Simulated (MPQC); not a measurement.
# SiH4 (silane) at HF/cc-pVTZ

What is the electronic atomisation energy of SiH4 (silane) at HF/cc-pVTZ? 

The calculation is run with MPQC 2.3.1.

8 further runs of the same task are left out: 3 that didn't finish, 5 set aside as unsound or not needed.

### Step 1. Starting point

The species is SiH4 (5 atoms), meant as a singlet with charge 0. SMILES: `[SiH4]`. The shape is that of a PBE0-D4/def2-TZVP optimisation.

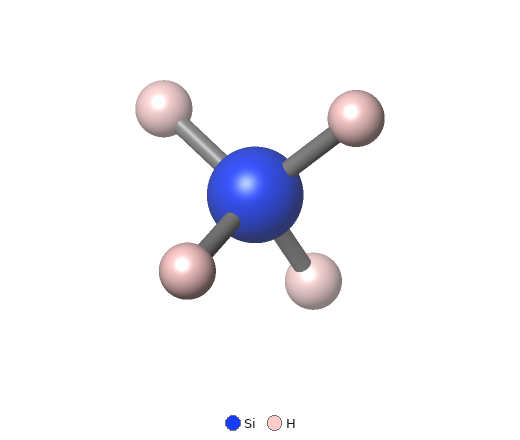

The structure, seen from a chosen angle (silicon blue, hydrogen pink).

### Step 2. The energy at HF/cc-pVTZ

Contents of run.in:

```
molecule<Molecule>: (
   symmetry = c1
   unit = bohr
   { atoms geometry } = {
      Si [ 0.00000000   0.00000000  -0.00018897 ]
      H  [ 1.82849900  -1.30088746   1.68355700 ]
      H  [ -2.51522547   0.08484870   1.23966034 ]
      H  [ -0.19861022  -1.39896425  -2.42376273 ]
      H  [ 0.88533669   2.61500301  -0.49926564 ]
   }
)
basis<GaussianBasisSet>: (
   name = "cc-pVTZ"
   molecule = $:molecule
   basisdir = "."
   puream = yes
)
mpqc: (
   checkpoint = no
   savestate = no
   restart = no
   do_energy = yes
   do_gradient = no
   optimize = no
   mole<CLHF>: (
      molecule = $:molecule
      basis = $:basis
      total_charge = 0
      memory = 1000000000
      print_evals = yes
      print_npa = yes
      maxiter = 120
      value_accuracy = 1e-08
      guess_wavefunction<ExtendedHuckelWfn>: (
         molecule = $:molecule
         total_charge = 0
         multiplicity = 1
         basis<GaussianBasisSet>: (
            name = "STO-3G"
            molecule = $:molecule
         )
      )
   )
)
```

The basis set cc-pVTZ is read from a file made from the Basis Set Exchange's data (not shown).

On the command line:

```sh
mpqc run.in > run.out
```

Output:

```text
MPQC: Massively Parallel Quantum Chemistry
[...]
  CLSCF::init: total charge = 0
[...]
  nbasis = 90
[...]
  iter     1 energy = -290.1271742203 delta = 1.41648e-01
[...]
  LUMO is    10   A =   0.153554
  total scf energy = -291.2605124258
Value of the MolecularEnergy: -291.2605124258
[...]
      symmetry = c1
[...]
```

Run time: 14 s. Hardware: 1 thread of Arm Neoverse V1, shared host; peak memory 0.5 GiB.

### Step 3. The H atom, same level

Contents of run.in:

```
% H
molecule<Molecule>: (
  symmetry = c1
  unit = bohr
  { atoms geometry } = {
    H  [ 0.00000000 0.00000000 0.00000000 ]
  }
)
basis<GaussianBasisSet>: (
  name = "cc-pVTZ"
  molecule = $:molecule
  basisdir = "."
  puream = yes
)
mpqc: (
  checkpoint = no
  savestate = no
  restart = no
  do_energy = yes
  do_gradient = no
  optimize = no
  mole<UHF>: (
    molecule = $:molecule
    basis = $:basis
    total_charge = 0
    multiplicity = 2
    memory = 1000000000
    print_evals = yes
    print_npa = yes
    maxiter = 120
    value_accuracy = 1e-08
    guess_wavefunction<UHF>: (
      molecule = $:molecule
      total_charge = 0
      multiplicity = 2
      memory = 1000000000
      value_accuracy = 1e-3
      basis<GaussianBasisSet>: (
        name = "STO-3G"
        molecule = $:molecule
      )
    )
  )
)
```

The basis set cc-pVTZ is read from a file made from the Basis Set Exchange's data (not shown).

Run the same way, it converges to -0.49981 Eh (log not shown).

### Step 4. The Si atom, same level

Contents of mol.in:

```
molecule<Molecule>: (
   symmetry = c1
   unit = angstrom
   { atoms geometry } = {
      Si [ 0.000000     0.000000     0.000000 ]
   }
)
basis<GaussianBasisSet>: (
   name = "cc-pVTZ"
   molecule = $:molecule
   basisdir = "."
   puream = yes
)
mpqc: (
   checkpoint = no
   savestate = no
   restart = no
   do_energy = yes
   do_gradient = no
   optimize = no
   mole<UHF>: (
      molecule = $:molecule
      basis = $:basis
      total_charge = 0
      multiplicity = 3
      memory = 1000000000
      print_evals = yes
      print_npa = yes
      maxiter = 120
      value_accuracy = 1e-08
      guess_wavefunction<UHF>: (
         molecule = $:molecule
         total_charge = 0
         multiplicity = 3
         memory = 1000000000
         value_accuracy = 1e-3
         basis<GaussianBasisSet>: (
            name = "3-21G"
            molecule = $:molecule
         )
      )
   )
)
```

The basis set cc-pVTZ is read from a file made from the Basis Set Exchange's data (not shown).

Run the same way, it converges to -288.85643 Eh (log not shown).

### Step 5. Results

At HF/cc-pVTZ:

```
                     quantity          value
       molecule: total energy  -291.26051 Eh
        molecule: HOMO energy      -13.22 eV
        molecule: LUMO energy        4.18 eV
      molecule: HOMO–LUMO gap       17.40 eV
         H atom: total energy    -0.49981 Eh
                 H atom: ⟨S²⟩          0.750
        Si atom: total energy  -288.85643 Eh
                Si atom: ⟨S²⟩          2.015
electronic atomisation energy      11.016 eV
```

**Reading.** Taking the molecule apart into free atoms costs 11.02 eV (1063 kJ/mol), before zero-point energy and without spin-orbit coupling. Hartree–Fock lacks the correlation of the bonding pairs, which as a rule makes this value much too low; in minimal bases other errors can mask that.
